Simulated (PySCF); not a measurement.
## ZrH$_{2}$O$_{2}$: single-point calculation

System: ZrH$_{2}$O$_{2}$.
Method: RKS-based PBE, Zr def2-SVP with ECP28, O def2-SVP, H def2-SVP; non-relativistic Hamiltonian with a scalar-relativistic core potential; density fitting (PySCF 2.14.0).

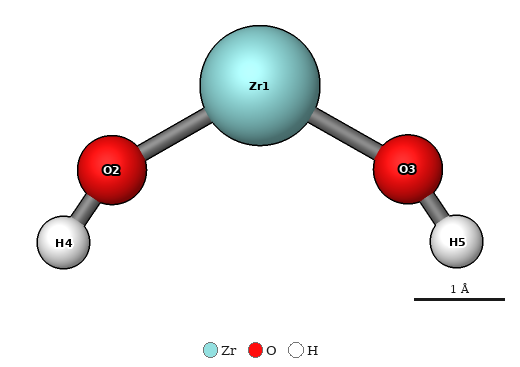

Figure 1. The structure as given in the input (ball-and-stick view, seen on its broad side; atoms are numbered from 1 in the order of the input). Sticks mark near contacts.

**Input**
```python
from pyscf import gto, scf, dft
mol = gto.M(atom='''
Zr     0.094708     0.252265     0.016881
O     -0.522833    -0.623439     1.578357
O      0.054717    -0.623439    -1.661798
H     -0.899997    -1.375553     2.059854
H     -0.132853    -1.375553    -2.243957''',
    basis={'Zr': 'def2-SVP', 'O': 'def2-SVP', 'H': 'def2-SVP'},
    ecp={'Zr': 'def2-SVP'},
    charge=0, spin=0)
mf = dft.RKS(mol, xc='PBE')
mf.grids.atom_grid = (50, 194)
aux = {'Zr': 'def2-universal-JKFIT', 'O': 'def2-universal-JKFIT', 'H': 'def2-universal-JKFIT'}
mf = mf.density_fit(auxbasis=aux)
mf.conv_tol = 1e-08
mf.diis_space = 10
mf.max_cycle = 60
mf.init_guess = 'minao'
mf.verbose = 4
mf.kernel()
```

The script is an equivalent of the set-up of the self-consistent field. The run itself was carried out by a driver, which started from the orbitals of the step before it where there was one and computed the further properties.

Launch command:
```bash
OMP_NUM_THREADS=2 python axn.py task.json out
```

**Log**
```
init E= -192.499121693433
cycle= 1 E= -197.857645854901  delta_E= -5.36  |g|= 1.31  |ddm|= 4.36
  HOMO = 0.0109970961036439  LUMO = 0.0455969946119524  gap/eV = 0.94151
cycle= 2 E= -197.075215034902  delta_E= 0.782  |g|= 2.27  |ddm|= 5.98
  HOMO = -0.107732978074626  LUMO = -0.056371487645457  gap/eV = 1.39762
cycle= 3 E= -198.426085203907  delta_E= -1.35  |g|= 0.425  |ddm|= 5.07
  HOMO = -0.143870638573329  LUMO = -0.116006928925503  gap/eV = 0.75821
cycle= 4 E= -198.416093835715  delta_E= 0.00999  |g|= 0.528  |ddm|= 1.15
  HOMO = -0.123627080990573  LUMO = -0.0980063226677133  gap/eV = 0.69718
cycle= 5 E= -198.479511304278  delta_E= -0.0634  |g|= 0.0513  |ddm|= 0.659
  HOMO = -0.129256130952257  LUMO = -0.103432235021533  gap/eV = 0.70270
cycle= 6 E= -198.480269947737  delta_E= -0.000759  |g|= 0.0225  |ddm|= 0.264
  HOMO = -0.128087426910994  LUMO = -0.102271409641992  gap/eV = 0.70249
cycle= 7 E= -198.480584659445  delta_E= -0.000315  |g|= 0.0142  |ddm|= 0.165
  HOMO = -0.128363797922603  LUMO = -0.102819668536863  gap/eV = 0.69509
cycle= 8 E= -198.480688508322  delta_E= -0.000104  |g|= 0.00202  |ddm|= 0.0399
  HOMO = -0.128574429230571  LUMO = -0.103092986180179  gap/eV = 0.69339
cycle= 9 E= -198.480691758421  delta_E= -3.25e-06  |g|= 0.000328  |ddm|= 0.0115
  HOMO = -0.128541056801737  LUMO = -0.103049391275411  gap/eV = 0.69366
cycle= 10 E= -198.48069179755  delta_E= -3.91e-08  |g|= 0.000234  |ddm|= 0.00121
  HOMO = -0.128539798288287  LUMO = -0.103046940633992  gap/eV = 0.69370
cycle= 11 E= -198.480691808172  delta_E= -1.06e-08  |g|= 7.42e-05  |ddm|= 0.000219
  HOMO = -0.128541505931128  LUMO = -0.103047497649301  gap/eV = 0.69373
cycle= 12 E= -198.480691809855  delta_E= -1.68e-09  |g|= 1.03e-05  |ddm|= 0.000147
  HOMO = -0.128542309521251  LUMO = -0.10304855413884  gap/eV = 0.69372
```

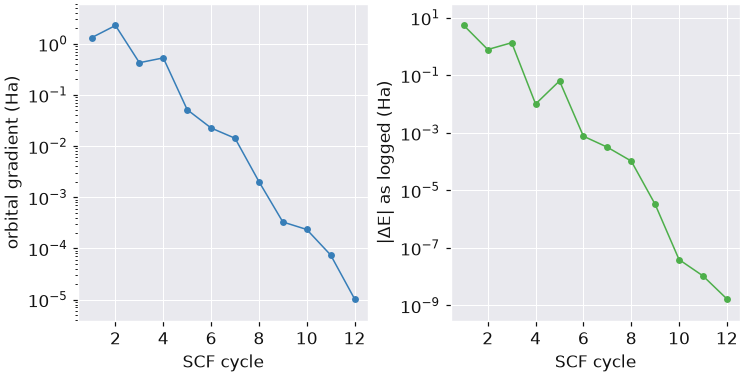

Figure 2. Convergence of the self-consistent field: orbital gradient and size of the energy change against the SCF cycle. The residual falls almost steadily, with no more than small rises.

```
Extra cycle  E= -198.480691809502  delta_E= 3.53e-10  |g|= 2.75e-05  |ddm|= 0.000138
converged SCF energy = -198.480691809502
```

**Results in brief**

| quantity | value |
| --- | --- |
| outcome | converged |
| SCF energy | −198.480692 hartree |
| hardware | 2 threads of Arm Neoverse V1, 112 GiB of memory available, shared host |
| wall time | 3.7 s (CPU time 6.1 s) |
| peak memory | 0.3 GiB |
